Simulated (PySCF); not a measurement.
**C₂H₁₂B₂O₃Si₂: density, localisation and related maps**

```xyz
21

B     1.5059    1.3144    1.7904
Si    0.9589    1.0675   -0.0604
O     2.0151    0.1874   -0.9728
Si    2.8034   -1.1808   -1.2916
B    -0.7544    0.0462   -0.0071
O    -0.5920   -1.2926    0.0186
C    -1.6526   -2.2247    0.0758
O    -2.0207    0.5340    0.0814
C    -2.3617    1.8932    0.0986
H     2.2365    0.5748    2.3301
H     0.9976    2.1274    2.4655
H     0.9063    2.2734   -0.9280
H     1.9458   -2.3392   -1.0463
H     3.1690   -1.0643   -2.7029
H     3.9871   -1.2280   -0.4288
H    -1.9478   -2.5035   -0.9385
H    -2.5158   -1.8038    0.5944
H    -1.2922   -3.1089    0.6039
H    -1.5298    2.5235   -0.2240
H    -3.2121    2.0403   -0.5707
H    -2.6552    2.1805    1.1121
```

Geometry: GFN2-xTB.

The calculation used PBE0/pcSseg-1, SCF density, gas phase, non-relativistic (PySCF 2.14.0).

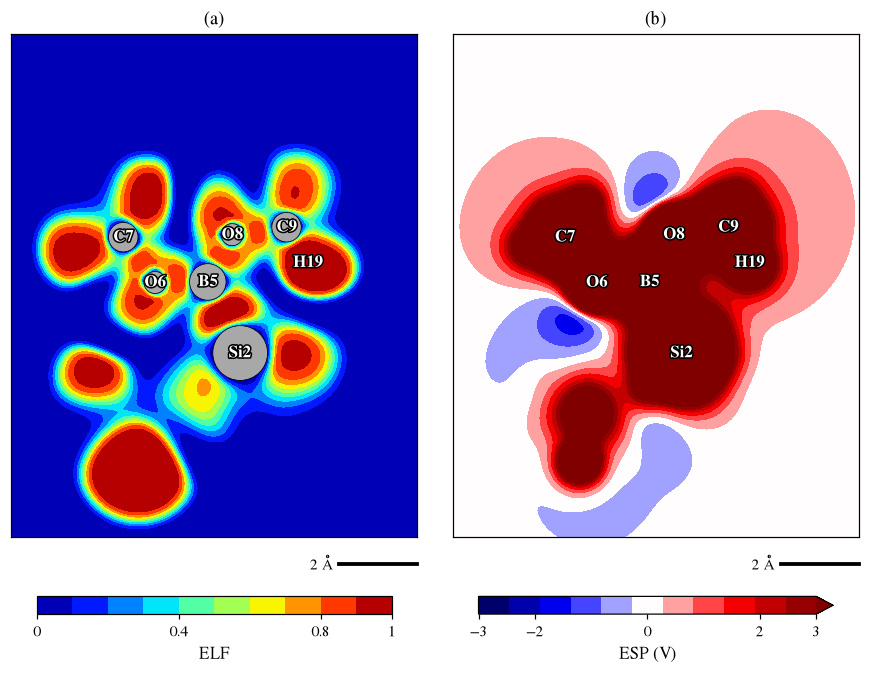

Figure 1. (a) ELF; (b) molecular electrostatic potential on the plane of atoms B5, O6 and C7. Grey discs cover the atomic cores in the ELF map.

Q: What do the fields say about this system?

A:
- Atoms in the plane: Si, B, O, C and H.
- B–O (1.35 Å): the ELF peaks at about 0.90 between the atoms (a polar covalent bond).
- C–O (1.40 Å): the ELF peaks at about 0.90 between the atoms, as expected for a polar covalent bond.
- C–H (1.09 Å): the ELF climbs to about 1 towards the hydrogen, as it does in any bond to H; an ordinary covalent bond to hydrogen.
- Si–B (2.00 Å): the ELF peaks at about 1 between the atoms (localised, covalent bonding).
- The ELF also peaks beside O8, away from the bonds: lone-pair regions.
- In this plane, outside the dense part of the molecule, the potential is most negative (−1.7 V) near O6.

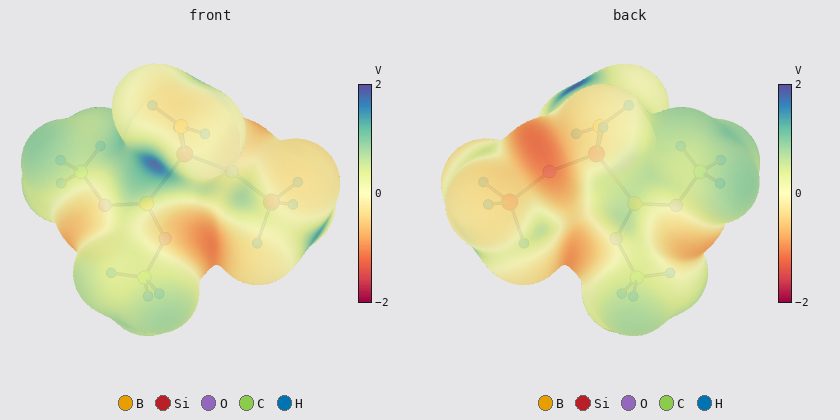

Figure 2. The electrostatic potential painted on the density surface at 0.002 e/bohr³, seen from the front and from behind; red is negative and blue positive.

Q: Which sites attract a positive test charge, and which a negative one?

A: A positive charge is drawn to the negative regions and a negative charge to the positive ones. The most negative region (about −1.2 V) lies over O3, the most positive (about +1.7 V) over B1. O3 is a likely acceptor of a hydrogen bond.

Run time: the PBE0/pcSseg-1 NMR shielding run behind this (21 atoms in its input) took 71 s of wall time on one thread of Arm Neoverse V1, with a peak memory of 1.1 GiB. The host was shared with other jobs.
